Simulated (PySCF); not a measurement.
## NMR shielding calculation, with input and output: C₂H₇BN₂O

The run: NMR shielding calculation of C₂H₇BN₂O, SMILES CC(=O)NBN. Method and program: GIAO KT2/pcSseg-1 NMR shielding, non-relativistic, gas phase (PySCF 2.14.0).

The geometry comes from this level: GFN2-xTB. It belongs to a series of runs on one base structure; here: KT2/pcSseg-1; conv 1e-11; guess huckel. Figures and captions count atoms from 1; the log counts them from 0 in places.

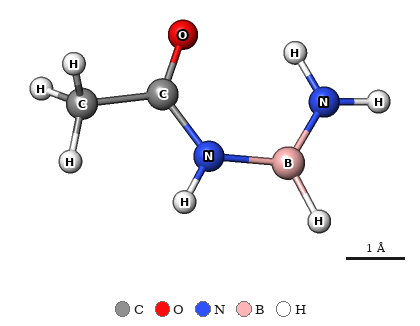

The input geometry (ball-and-stick view, seen at a tilt). Bond lengths as drawn: B–H 1.17 Å, B–N 1.38 to 1.45 Å, C–C 1.52 Å, C–H 1.09 Å, C–N 1.36 Å, C–O 1.22 Å and H–N 1.00 to 1.01 Å.

## Input file
```
{"job": {"kind": "nmr", "xc": "KT2", "basis": "pcSseg-1", "pop": false, "scf": {"conv": 1e-11, "guess": "huckel"}}, "charge": 0, "multiplicity": 1}
C      2.176057     0.107270    -0.052142
C      0.704511     0.227927     0.299119
O      0.342439     0.831538     1.290210
N     -0.154914    -0.374034    -0.566172
B     -1.604929    -0.411512    -0.483062
N     -2.246490     0.220144     0.558690
H      2.712219    -0.283502     0.809669
H      2.566559     1.102082    -0.257474
H      2.352004    -0.533507    -0.911340
H      0.280682    -0.844608    -1.344606
H     -2.183794    -0.988203    -1.322273
H     -3.240324     0.243778     0.698360
H     -1.708407     0.703113     1.263294
```

The first line tells a small driver script what to run in PySCF; the rest is the geometry in Å.

Run as:
```bash
OMP_NUM_THREADS=1 python <driver script> task.json out
```

## Output
```
final grid: 104424 points
cycle   1  E = -287.1976188178  dE =  4.948e+00  |g| = 5.324e+00  |ddm| = 6.842e+00
cycle   2  E = -262.1656784450  dE =  2.503e+01  |g| = 8.810e+00  |ddm| = 2.906e+01
cycle   3  E = -291.2783059210  dE = -2.911e+01  |g| = 3.121e+00  |ddm| = 2.919e+01
cycle   4  E = -288.4924256369  dE =  2.786e+00  |g| = 4.307e+00  |ddm| = 8.724e+00
cycle   5  E = -294.6316079774  dE = -6.139e+00  |g| = 7.528e-01  |ddm| = 4.680e+00
cycle   6  E = -294.6801043119  dE = -4.850e-02  |g| = 6.735e-01  |ddm| = 1.420e+00
cycle   7  E = -294.7832563529  dE = -1.032e-01  |g| = 1.793e-01  |ddm| = 7.642e-01
cycle   8  E = -294.7892651687  dE = -6.009e-03  |g| = 7.912e-02  |ddm| = 1.540e-01
cycle   9  E = -294.7904647085  dE = -1.200e-03  |g| = 4.400e-02  |ddm| = 9.816e-02
cycle  10  E = -294.7908672604  dE = -4.026e-04  |g| = 1.591e-02  |ddm| = 4.636e-02
cycle  11  E = -294.7909197292  dE = -5.247e-05  |g| = 4.638e-03  |ddm| = 1.289e-02
cycle  12  E = -294.7909252416  dE = -5.512e-06  |g| = 5.238e-04  |ddm| = 4.142e-03
cycle  13  E = -294.7909253054  dE = -6.379e-08  |g| = 1.266e-04  |ddm| = 5.655e-04
cycle  14  E = -294.7909253095  dE = -4.166e-09  |g| = 4.851e-05  |ddm| = 1.505e-04
cycle  15  E = -294.7909253100  dE = -4.621e-10  |g| = 2.436e-05  |ddm| = 5.020e-05
cycle  16  E = -294.7909253101  dE = -1.119e-10  |g| = 5.293e-06  |ddm| = 1.603e-05
cycle  17  E = -294.7909253101  dE = -5.457e-12  |g| = 8.495e-07  |ddm| = 4.736e-06
converged SCF energy = -294.7909253101

GIAO shielding tensors (ppm)
atom      isotropic    diamagn.    paramagn.     s11        s22        s33       span
  0 C      159.693     251.710     -92.017    134.251    153.221    191.606     57.355
  1 C       19.916     248.570    -228.653    -59.702     33.946     85.505    145.207
  2 O      -80.337     404.655    -484.993   -362.892   -192.581    314.461    677.353
  3 N      107.198     327.804    -220.605    -26.357    158.240    189.712    216.069
  4 B       79.748     197.849    -118.101     45.524     83.557    110.164     64.639
  5 N      168.375     319.223    -150.847     77.490    206.908    220.728    143.238
  6 H       29.518      28.500       1.018     26.635     27.852     34.067      7.432
  7 H       29.382      28.539       0.843     26.762     27.591     33.795      7.032
  8 H       30.341      30.846      -0.506     26.289     30.186     34.547      8.258
  9 H       26.005      35.185      -9.180     21.949     27.404     28.661      6.712
 10 H       27.632      30.445      -2.813     25.281     27.797     29.819      4.538
 11 H       28.055      29.333      -1.277     24.144     24.791     35.230     11.086
 12 H       24.842      33.476      -8.635     16.081     26.022     32.422     16.341
```

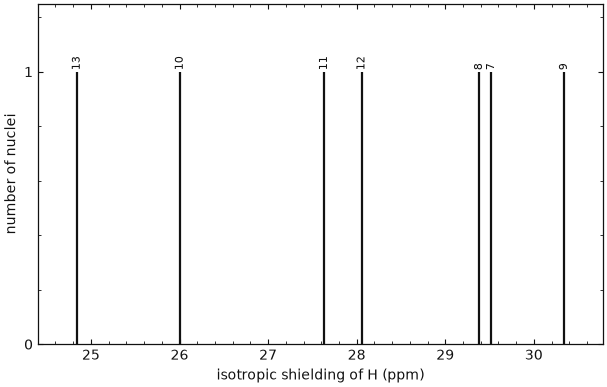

Isotropic shieldings of the hydrogen nuclei in this fixed geometry, labelled by atom number; shielding grows to the right, so chemical shift grows to the left. The least shielded is H13 (24.8 ppm), the most shielded H9 (30.3 ppm).

## Key numbers

```tsv
quantity	value
outcome	converged
total energy	−294.790925 hartree
HOMO	−5.97 eV
LUMO	−0.97 eV
dipole moment	1.92 D
isotropic shielding, C	19.9 to 159.7 ppm
isotropic shielding, O	−80.3 ppm
isotropic shielding, N	107.2 to 168.4 ppm
isotropic shielding, B	79.7 ppm
isotropic shielding, H	24.8 to 30.3 ppm
hardware	1 CPU thread, shared host
wall time	61 s
peak memory	0.75 GiB
```

## Remarks

Settings chosen away from the usual ones: KT2/pcSseg-1; conv 1e-11; guess huckel.
